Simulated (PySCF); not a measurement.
## Run report: Si$_{3}$NH$_{8}$, geometry relaxation

- system: Si$_{3}$NH$_{8}$, multiplicity 2, SMILES [NH][SiH]([SiH3])[SiH3]
- method: PBE0-D3(BJ)/def2-SVP geometry optimisation, gas phase (PySCF 2.14.0)

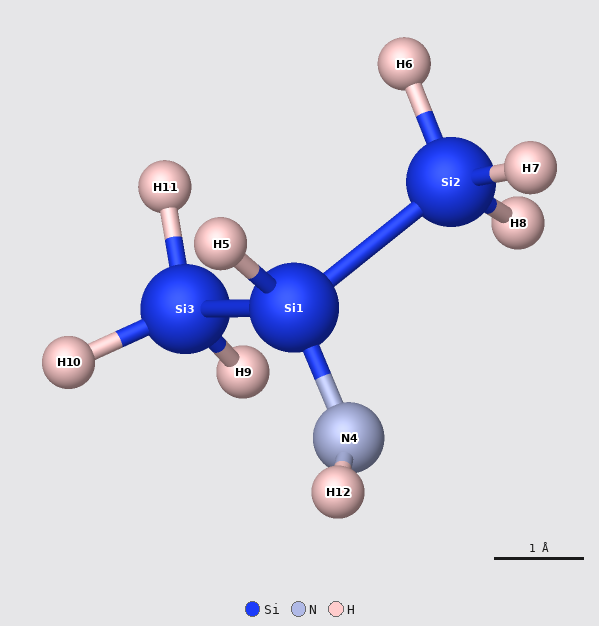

Figure 1. The structure as given in the input (ball-and-stick view, seen at a tilt; atoms are numbered from 1 in the order of the input).

Key numbers

```json
{"quantity": "outcome", "value": "converged"}
{"quantity": "total energy", "value": "−927.229011 hartree"}
{"quantity": "⟨S²⟩", "value": "0.756"}
{"quantity": "dipole moment", "value": "1.24 D"}
{"quantity": "point group", "value": "Cs"}
{"quantity": "hardware", "value": "1 CPU thread, shared host"}
{"quantity": "wall time", "value": "70 s"}
{"quantity": "peak memory", "value": "0.59 GiB"}
```

Input
```
{"job": {"xc": "PBE0", "basis": "def2-SVP", "d3": "d3bj", "grid": 2, "kind": "geom", "shake": 0.01}, "charge": 0, "multiplicity": 2}
Si     0.249280    -0.552592     0.704999
Si     1.202539    -0.393648    -1.437188
Si    -1.215853     1.343778     0.643550
N     -0.684370    -1.859795     0.710311
H      1.297581    -0.227492     1.675029
H      1.945936     0.875076    -1.553580
H      2.167581    -1.485996    -1.615254
H      0.233585    -0.421422    -2.509542
H     -2.331876     1.178805    -0.226581
H     -1.697955     1.600745     2.011954
H     -0.457679     2.527022     0.223438
H     -0.670278    -2.612065     1.389864
```

The first line tells a small driver script what to run in PySCF; the rest is the geometry in Å.

Launched with:
```bash
OMP_NUM_THREADS=1 python <driver script> task.json out
```

What the program printed
```
step   0  E = -927.21401315  max force = 0.063584
step   1  E = -927.22574385  max force = 0.026499
step   2  E = -927.22783694  max force = 0.011480
step   3  E = -927.22860809  max force = 0.003456
step   4  E = -927.22880617  max force = 0.001172
step   5  E = -927.22887463  max force = 0.001302
step   6  E = -927.22890644  max force = 0.000866
step   7  E = -927.22892986  max force = 0.000505
step   8  E = -927.22895638  max force = 0.000862
step   9  E = -927.22898478  max force = 0.000871
step  10  E = -927.22900285  max force = 0.000432
step  11  E = -927.22901139  max force = 0.000164
optimisation converged
```

Trajectory as extended XYZ (Å, eV, eV/Å), 12 frames, from step=0 to step=11
```
12
Properties=species:S:1:pos:R:3:forces:R:3 step=0 energy=-25230.77844
Si    0.2493   -0.5526    0.7050    1.2388   3.2696  -0.7921
Si    1.2025   -0.3936   -1.4372    0.3874   0.0378   0.5215
Si   -1.2159    1.3438    0.6435    0.9986  -0.3450   0.8345
N    -0.6844   -1.8598    0.7103   -2.0428  -2.8301  -0.0125
H     1.2976   -0.2275    1.6750    0.5238   0.0115   0.6036
H     1.9459    0.8751   -1.5536    0.2042   0.3948   0.0788
H     2.1676   -1.4860   -1.6153    0.3242  -0.4333  -0.1080
H     0.2336   -0.4214   -2.5095   -0.7554  -0.0938  -0.6092
H    -2.3319    1.1788   -0.2266   -1.0608  -0.3007  -0.9059
H    -1.6980    1.6007    2.0120   -0.1957   0.0518   0.4140
H    -0.4577    2.5270    0.2234    0.3748   0.4202  -0.1974
H    -0.6703   -2.6121    1.3899    0.0030  -0.1829   0.1727
12
Properties=species:S:1:pos:R:3:forces:R:3 step=1 energy=-25231.09764
Si    0.2221   -0.5018    0.6310    1.3530   1.1018   0.1158
Si    1.2803   -0.4648   -1.4844   -0.0675   0.1063   0.0759
Si   -1.1831    1.3617    0.7056    0.0010   0.2695   0.0220
N    -0.7393   -1.8687    0.6495   -1.1423  -1.3626  -0.0892
H     1.2951   -0.3386    1.6819   -0.0342   0.0064  -0.0066
H     2.0311    0.8297   -1.5707   -0.0085  -0.0435  -0.0515
H     2.2353   -1.5982   -1.6915   -0.0520   0.0114   0.0652
H     0.2177   -0.5082   -2.5299    0.0098   0.0152  -0.0751
H    -2.3015    1.1440   -0.2444   -0.1488   0.0053  -0.1167
H    -1.7317    1.6265    2.0739    0.0366  -0.0725  -0.0337
H    -0.3885    2.5574    0.2721   -0.0346  -0.0269   0.0240
H    -0.6500   -2.5989    1.3573    0.0875  -0.0104   0.0699
12
Properties=species:S:1:pos:R:3:forces:R:3 step=2 energy=-25231.15460
Si    0.2380   -0.5044    0.6366    0.5903   0.5480   0.0708
Si    1.2747   -0.4548   -1.4835   -0.0795   0.0241   0.0359
Si   -1.1826    1.3728    0.6967   -0.0176   0.0067  -0.0334
N    -0.7501   -1.8961    0.6564   -0.5718  -0.5481  -0.1422
H     1.3068   -0.3389    1.6890   -0.0424  -0.0181  -0.0094
H     2.0375    0.8288   -1.5886    0.0004  -0.0075  -0.0205
H     2.2175   -1.5978   -1.6723   -0.0004  -0.0204   0.0172
H     0.2196   -0.4994   -2.5399    0.0170   0.0126  -0.0163
H    -2.3087    1.1637   -0.2607   -0.0048   0.0116  -0.0126
H    -1.7297    1.6112    2.0670   -0.0041  -0.0264   0.0096
H    -0.3940    2.5752    0.2802   -0.0027  -0.0074   0.0077
H    -0.6418   -2.6205    1.3694    0.1154   0.0250   0.0932
12
Properties=species:S:1:pos:R:3:forces:R:3 step=3 energy=-25231.17558
Si    0.2490   -0.4994    0.6368    0.0949   0.1777   0.0032
Si    1.2681   -0.4491   -1.4850   -0.0105  -0.0394  -0.0056
Si   -1.1825    1.3741    0.6915   -0.0231  -0.0621   0.0003
N    -0.7648   -1.9077    0.6555   -0.1621  -0.0907  -0.0944
H     1.3073   -0.3418    1.6957   -0.0111  -0.0317   0.0084
H     2.0469    0.8225   -1.6052    0.0059   0.0047   0.0002
H     2.1965   -1.6068   -1.6617    0.0041  -0.0049  -0.0097
H     0.2190   -0.4866   -2.5479    0.0002   0.0047   0.0116
H    -2.3009    1.1757   -0.2804    0.0319   0.0052   0.0113
H    -1.7418    1.5820    2.0619   -0.0155   0.0017   0.0014
H    -0.3956    2.5847    0.3006    0.0055   0.0106   0.0059
H    -0.6139   -2.6076    1.3885    0.0798   0.0242   0.0674
12
Properties=species:S:1:pos:R:3:forces:R:3 step=4 energy=-25231.18097
Si    0.2530   -0.4919    0.6333   -0.0603   0.0393  -0.0309
Si    1.2675   -0.4516   -1.4891    0.0179  -0.0370  -0.0118
Si   -1.1860    1.3738    0.6932   -0.0048  -0.0410   0.0153
N    -0.7717   -1.9076    0.6525    0.0124   0.0397  -0.0209
H     1.3049   -0.3477    1.6986    0.0015  -0.0270   0.0096
H     2.0592    0.8116   -1.6168    0.0049   0.0023   0.0041
H     2.1839   -1.6195   -1.6649   -0.0002   0.0016  -0.0103
H     0.2171   -0.4803   -2.5505   -0.0087   0.0010   0.0129
H    -2.2912    1.1826   -0.2939    0.0218  -0.0010   0.0022
H    -1.7629    1.5610    2.0596   -0.0130   0.0032  -0.0035
H    -0.4012    2.5936    0.3263    0.0010   0.0092   0.0084
H    -0.5855   -2.5840    1.4021    0.0275   0.0097   0.0248
12
Properties=species:S:1:pos:R:3:forces:R:3 step=5 energy=-25231.18284
Si    0.2546   -0.4839    0.6291   -0.0670  -0.0144  -0.0296
Si    1.2694   -0.4562   -1.4937    0.0144  -0.0168  -0.0061
Si   -1.1900    1.3743    0.6970    0.0040  -0.0086   0.0132
N    -0.7716   -1.9033    0.6514    0.0606   0.0533   0.0213
H     1.3036   -0.3524    1.6987    0.0050  -0.0116   0.0034
H     2.0710    0.8005   -1.6263    0.0024  -0.0014   0.0015
H     2.1757   -1.6317   -1.6715   -0.0034   0.0010  -0.0035
H     0.2138   -0.4780   -2.5499   -0.0073   0.0006   0.0063
H    -2.2813    1.1872   -0.3049    0.0078  -0.0018  -0.0068
H    -1.7846    1.5449    2.0579   -0.0083  -0.0035  -0.0039
H    -0.4087    2.6032    0.3521   -0.0021   0.0038   0.0090
H    -0.5646   -2.5647    1.4104   -0.0063  -0.0006  -0.0047
12
Properties=species:S:1:pos:R:3:forces:R:3 step=6 energy=-25231.18370
Si    0.2562   -0.4765    0.6257   -0.0249  -0.0279  -0.0095
Si    1.2712   -0.4603   -1.4976    0.0004  -0.0005  -0.0008
Si   -1.1931    1.3754    0.7006    0.0027   0.0095   0.0046
N    -0.7670   -1.8976    0.6522    0.0445   0.0295   0.0287
H     1.3047   -0.3533    1.6971    0.0056   0.0049  -0.0037
H     2.0804    0.7909   -1.6354    0.0010  -0.0029  -0.0016
H     2.1688   -1.6420   -1.6765   -0.0040  -0.0014   0.0021
H     0.2098   -0.4778   -2.5481   -0.0020   0.0013  -0.0005
H    -2.2717    1.1913   -0.3151    0.0002   0.0009  -0.0096
H    -1.8042    1.5300    2.0562   -0.0051  -0.0086  -0.0027
H    -0.4161    2.6127    0.3764   -0.0020   0.0000   0.0080
H    -0.5519   -2.5528    1.4148   -0.0168  -0.0047  -0.0150
12
Properties=species:S:1:pos:R:3:forces:R:3 step=7 energy=-25231.18434
Si    0.2596   -0.4688    0.6232    0.0164  -0.0260   0.0137
Si    1.2720   -0.4641   -1.5016   -0.0128   0.0085   0.0012
Si   -1.1961    1.3768    0.7041   -0.0020   0.0138  -0.0051
N    -0.7600   -1.8908    0.6548    0.0122   0.0029   0.0185
H     1.3090   -0.3496    1.6947    0.0058   0.0180  -0.0095
H     2.0890    0.7812   -1.6468    0.0005  -0.0026  -0.0030
H     2.1604   -1.6526   -1.6795   -0.0027  -0.0031   0.0045
H     0.2049   -0.4787   -2.5464    0.0032   0.0020  -0.0047
H    -2.2601    1.1971   -0.3277   -0.0021   0.0045  -0.0077
H    -1.8256    1.5108    2.0532   -0.0032  -0.0102  -0.0013
H    -0.4236    2.6231    0.4047    0.0000  -0.0017   0.0066
H    -0.5425   -2.5445    1.4177   -0.0154  -0.0060  -0.0135
12
Properties=species:S:1:pos:R:3:forces:R:3 step=8 energy=-25231.18506
Si    0.2661   -0.4592    0.6216    0.0443  -0.0181   0.0332
Si    1.2712   -0.4683   -1.5066   -0.0216   0.0114   0.0010
Si   -1.1994    1.3780    0.7080   -0.0068   0.0088  -0.0136
N    -0.7497   -1.8818    0.6594   -0.0194  -0.0181   0.0015
H     1.3181   -0.3392    1.6909    0.0056   0.0260  -0.0136
H     2.0982    0.7687   -1.6636    0.0006  -0.0011  -0.0022
H     2.1476   -1.6660   -1.6815   -0.0003  -0.0032   0.0043
H     0.1978   -0.4802   -2.5451    0.0067   0.0022  -0.0065
H    -2.2424    1.2079   -0.3470   -0.0018   0.0078  -0.0034
H    -1.8553    1.4807    2.0472   -0.0021  -0.0080  -0.0001
H    -0.4326    2.6359    0.4461    0.0029  -0.0019   0.0052
H    -0.5325   -2.5366    1.4210   -0.0082  -0.0057  -0.0057
12
Properties=species:S:1:pos:R:3:forces:R:3 step=9 energy=-25231.18583
Si    0.2759   -0.4487    0.6216    0.0448  -0.0090   0.0376
Si    1.2680   -0.4726   -1.5123   -0.0207   0.0080  -0.0009
Si   -1.2028    1.3781    0.7118   -0.0083  -0.0012  -0.0169
N    -0.7371   -1.8721    0.6662   -0.0350  -0.0248  -0.0119
H     1.3323   -0.3212    1.6857    0.0047   0.0238  -0.0134
H     2.1062    0.7548   -1.6843    0.0009   0.0009   0.0005
H     2.1310   -1.6805   -1.6830    0.0022  -0.0012   0.0012
H     0.1883   -0.4818   -2.5443    0.0066   0.0016  -0.0050
H    -2.2180    1.2249   -0.3730   -0.0002   0.0087   0.0010
H    -1.8929    1.4399    2.0361   -0.0015  -0.0025   0.0005
H    -0.4416    2.6486    0.5001    0.0052  -0.0010   0.0038
H    -0.5220   -2.5295    1.4257    0.0013  -0.0034   0.0036
12
Properties=species:S:1:pos:R:3:forces:R:3 step=10 energy=-25231.18633
Si    0.2835   -0.4437    0.6234    0.0168  -0.0040   0.0215
Si    1.2634   -0.4744   -1.5158   -0.0102   0.0024  -0.0021
Si   -1.2044    1.3764    0.7130   -0.0039  -0.0064  -0.0115
N    -0.7289   -1.8677    0.6724   -0.0222  -0.0155  -0.0120
H     1.3442   -0.3056    1.6815    0.0031   0.0124  -0.0081
H     2.1073    0.7477   -1.6966    0.0005   0.0018   0.0029
H     2.1197   -1.6875   -1.6850    0.0029   0.0011  -0.0022
H     0.1804   -0.4822   -2.5442    0.0030   0.0007  -0.0014
H    -2.1988    1.2400   -0.3930    0.0014   0.0057   0.0022
H    -1.9194    1.4107    2.0251   -0.0016   0.0020   0.0003
H    -0.4443    2.6533    0.5390    0.0047  -0.0002   0.0028
H    -0.5155   -2.5272    1.4304    0.0054   0.0000   0.0076
12
Properties=species:S:1:pos:R:3:forces:R:3 step=11 energy=-25231.18656
Si    0.2859   -0.4449    0.6255   -0.0084  -0.0051   0.0020
Si    1.2597   -0.4739   -1.5165   -0.0001  -0.0002  -0.0016
Si   -1.2040    1.3743    0.7120    0.0009  -0.0043  -0.0030
N    -0.7265   -1.8695    0.6761   -0.0035  -0.0035  -0.0024
H     1.3491   -0.2992    1.6798    0.0019   0.0024  -0.0023
H     2.1030    0.7488   -1.6973    0.0000   0.0018   0.0030
H     2.1170   -1.6862   -1.6882    0.0018   0.0020  -0.0031
H     0.1761   -0.4809   -2.5442   -0.0003   0.0001   0.0008
H    -2.1901    1.2474   -0.4024    0.0018   0.0019   0.0006
H    -1.9293    1.4015    2.0186   -0.0017   0.0027  -0.0005
H    -0.4404    2.6511    0.5524    0.0030  -0.0001   0.0019
H    -0.5132   -2.5286    1.4346    0.0045   0.0023   0.0047
```

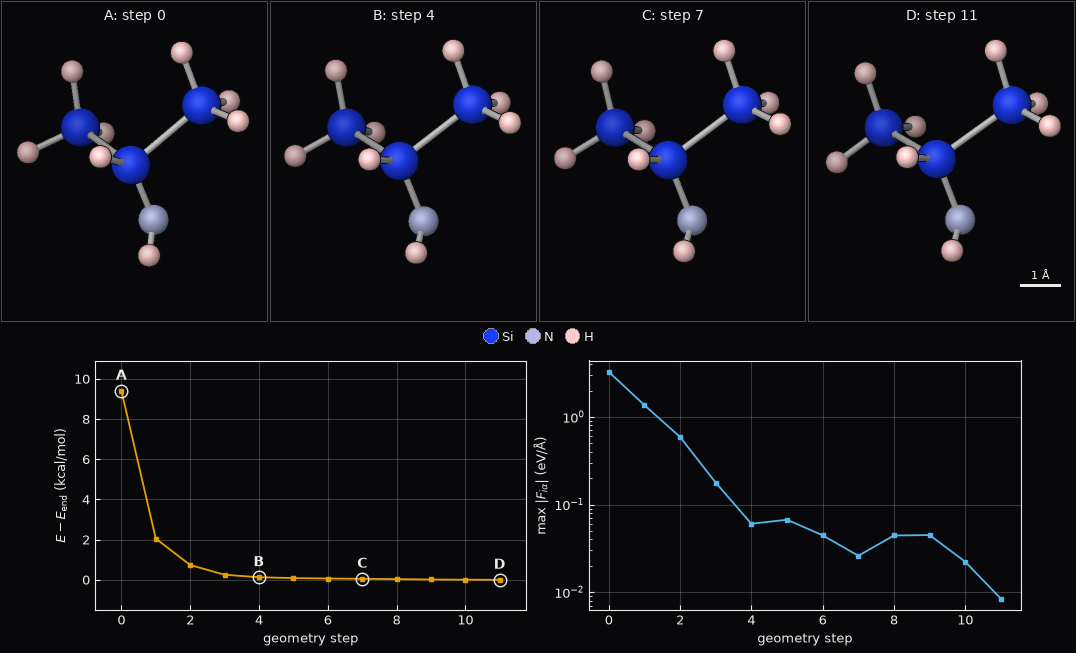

Figure 2. Frames of the relaxation (ball-and-stick view, seen at a tilt) above the curves, on which the letters mark them (steps are counted from 0).

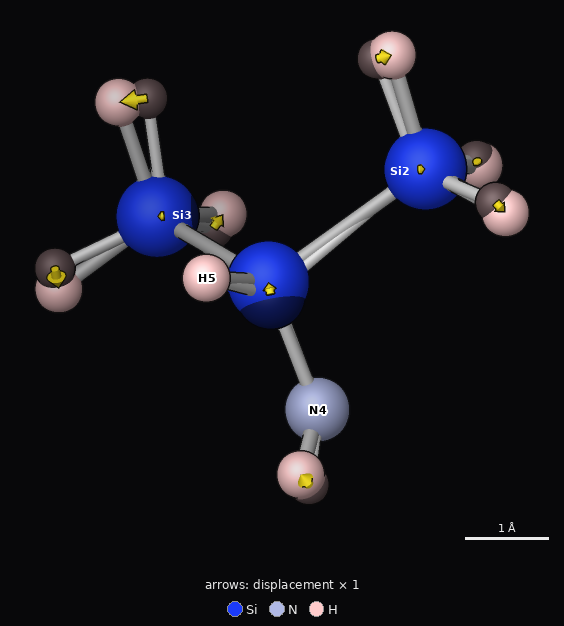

Figure 3. Start (faint) and end (solid) with the displacements as yellow arrows, at true length (ball-and-stick view, seen at a tilt). The two geometries are laid on each other by the best rigid fit. H11 moves most after the best rigid fit: 0.36 Å. Largest moves by element: H 0.36 Å, Si 0.16 Å, N 0.04 Å. Distances before and after: Si1–N4 1.606 → 1.749 Å, Si3–H9 1.425 → 1.493 Å, Si2–H8 1.446 → 1.493 Å, Si1–Si3 2.397 → 2.353 Å. Among the angles that change: Si1–N4–H12 126.7° → 115.1°, N4–Si1–H5 126.5° → 117.9°, Si2–Si1–Si3 99.8° → 107.8°. After 11 geometry steps the energy has fallen by 9.41 kcal/mol. The largest force component goes from 3.3 to 0.0084 eV/Å. (Atoms are counted from 1 in the order of the input.)

Hardware: one thread of Intel Xeon 6975P-C. The machine was shared with other jobs.
